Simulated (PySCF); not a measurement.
# C₃H₉ClOSi₂: what the fields show

Input file:

```
{"job": {"kind": "nmr", "xc": "PBE0", "basis": "pcSseg-1"}, "charge": 0, "multiplicity": 1}
C     -1.772567    -0.023363     0.445263
C     -0.703250    -0.357059    -0.592460
C      0.279689    -1.387776    -0.021264
O      1.182552    -0.828750     0.897912
Si     1.869900     0.624283     0.609705
Cl     1.867353     1.573154     2.385230
Si     0.345709     1.201992    -1.025731
H     -1.312167     0.358490     1.354772
H     -2.457723     0.730983     0.065313
H     -2.350776    -0.909628     0.705871
H     -1.184846    -0.812462    -1.461247
H      0.852173    -1.848441    -0.836922
H     -0.255858    -2.179981     0.512302
H      3.272765     0.389553     0.265959
H     -0.484752     2.402200    -0.914999
H      0.844198     1.075748    -2.401115
```

Launched as:

```sh
OMP_NUM_THREADS=1 python probes_run.py task.json out
```

Geometry: GFN2-xTB.

Method: PySCF, PBE0/pcSseg-1, SCF density, gas phase, non-relativistic.

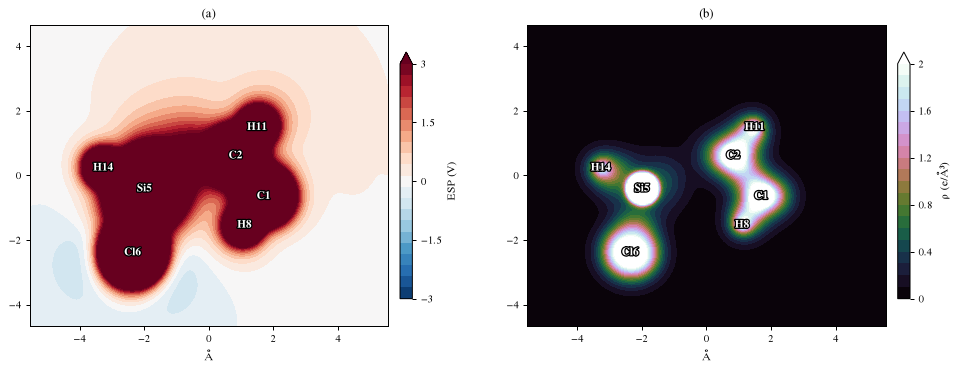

Figure 1. (a) electrostatic potential; (b) total electron density on the plane of atoms C1, C2 and H11.

**Describe what can be read from this map.**

Atoms in the plane: C, Si, Cl and H. C–C (1.53 Å): ρ at the midpoint is about 1.6 e/Å³. Si–Cl (2.01 Å): ρ at the midpoint is about 0.97 e/Å³. C–H (1.09 Å): ρ is about 2 e/Å³ halfway. In this plane, outside the dense part of the molecule, the potential is most negative (−0.6 V) near Cl6.

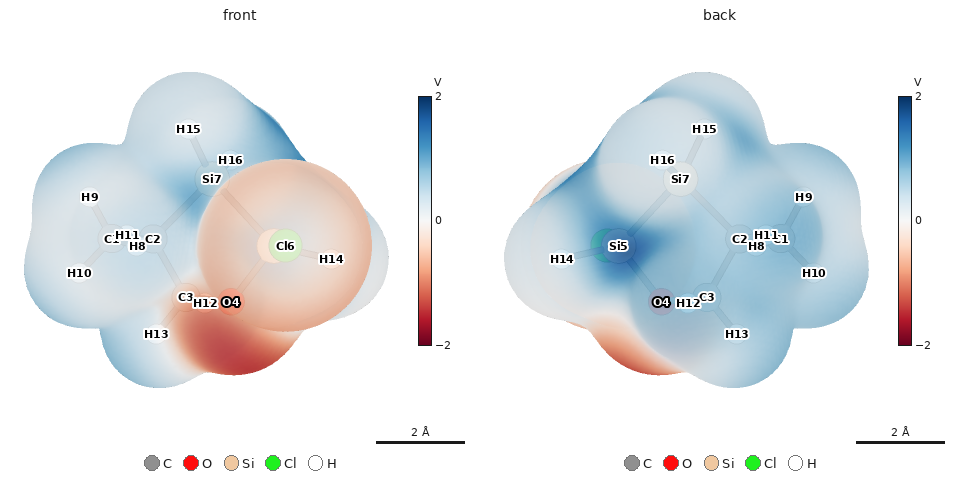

Figure 2. The molecular electrostatic potential painted on the density surface at 0.002 e/bohr³, seen from the front and from behind; red is negative and blue positive.

**Where is the surface potential most negative and most positive?**

The most negative region (about −1.4 V, or −32 kcal/mol for a unit charge) lies over O4, the most positive (about +1.5 V, or +35 kcal/mol for a unit charge) over Si5 and Si7. O4 is a likely acceptor of a hydrogen bond.

Run time: the PBE0/pcSseg-1 NMR shielding run behind this (16 atoms in its input) needed 41 s of wall time on one thread of Arm Neoverse V1, with a peak memory of 0.84 GiB. The host was shared with other jobs, which can slow a run.
